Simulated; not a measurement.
# C₂H₄MgO: what the fields show

```xyz
8

C     0.2621    1.3984   -0.5985
C    -0.4578    0.4598   -1.2795
Mg   -1.6699    1.1980    0.8613
O    -0.2770    2.3329    0.1414
H     1.3618    1.3437   -0.5974
H    -2.8850    0.6244    1.8941
H     0.0245   -0.3625   -1.8014
H    -1.5092    0.6460   -1.5374
```

Geometry: PBE0-D3(BJ)/pcseg-1.

Theory: isolated molecule in a Gaussian basis; Kohn-Sham density functional theory, functional PBE0.

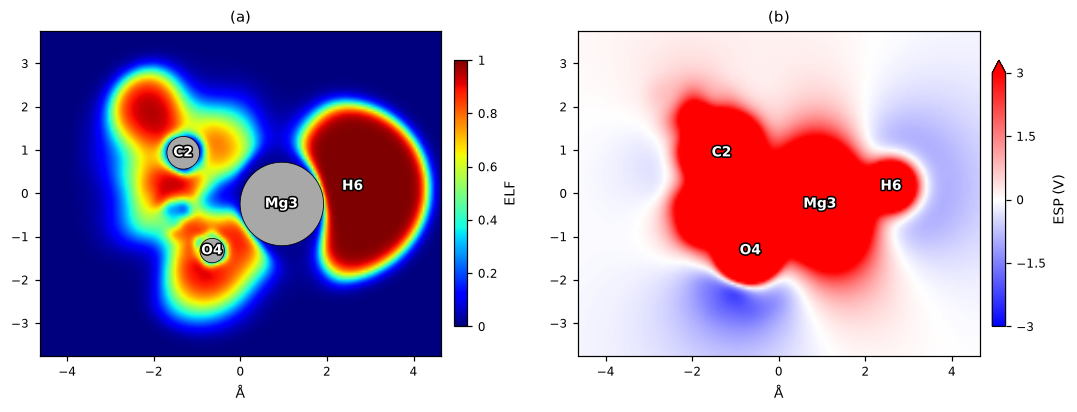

Figure 1. (a) electron localisation function; (b) electrostatic potential on the plane of atoms O4, Mg3 and H6. Grey discs cover the atomic cores in the ELF map.

Q: Interpret the plot.

A:
- The section cuts through C, Mg, O and H sites.
- Mg–O (1.94 Å): the ELF peaks at about 0.85 in the valence shell of O, 0.6 Å from its nucleus, and is about 0.35 at the midpoint; an ionic contact with no shared pair.
- C–Mg (2.57 Å): the ELF peaks at about 0.65 in the valence shell of C, 0.7 Å from its nucleus, and is about 0.25 at the midpoint.
- Mg–H (1.69 Å): the ELF climbs to about 1 towards the hydrogen.
- In this plane, outside the dense part of the molecule, the potential is most negative (−2.2 V) near O4.

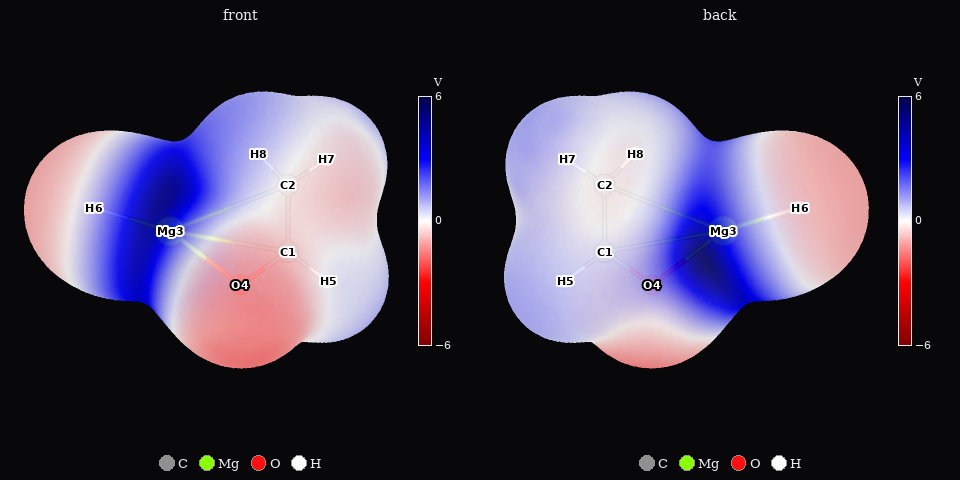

Figure 2. The electrostatic potential painted on the density surface at 0.002 e/bohr³, seen from the front and from behind; the colour scale runs from red (negative) to blue (positive).

Q: Which sites attract a positive test charge, and which a negative one?

A: A positive charge is drawn to the negative regions and a negative charge to the positive ones. The most negative region (about −1.5 V, or −35 kcal/mol for a unit charge) lies over O4, the most positive (about +5.0 V, or +115 kcal/mol for a unit charge) over Mg3. O4 is a likely acceptor of a hydrogen bond.

Q: How polar is the molecule by this calculation?

A: Its dipole moment is 1.01 D.

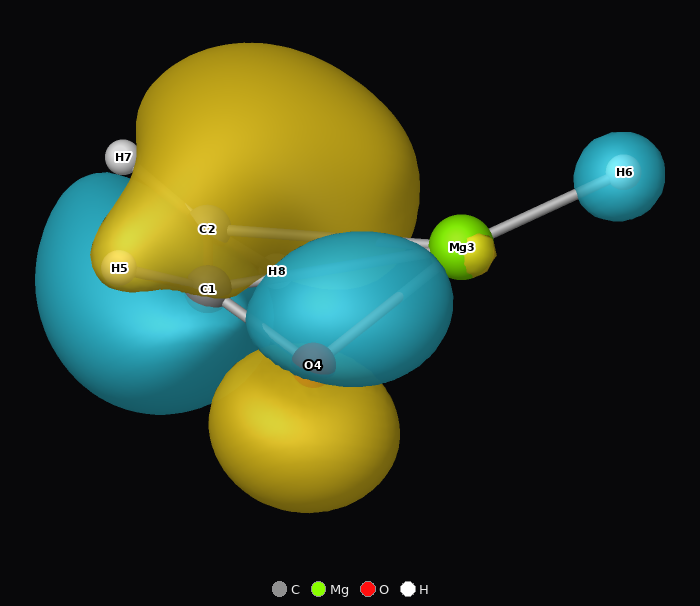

Figure 3. The HOMO at ±0.08 Å⁻³ᐟ² (yellow and cyan are the two phases), seen at an oblique angle.

Q: Where does this orbital lie, and at what energy?

A: Its weight (Hirshfeld) is mainly on C2 (about 40 %), O4 (about 25 %) and C1 (about 15 %). Its energy is −6.79 eV.

The run behind this (8 atoms in its input) took 4.5 s (wall time) on one thread of Intel Xeon 6975P-C (Granite Rapids). Launch command: `dft run input.yaml --threads 1 --pin off --max-ram 2610MiB --events-out events.jsonl --progress --plain --runs-dir runs`. The host was shared, and the program was a development build.
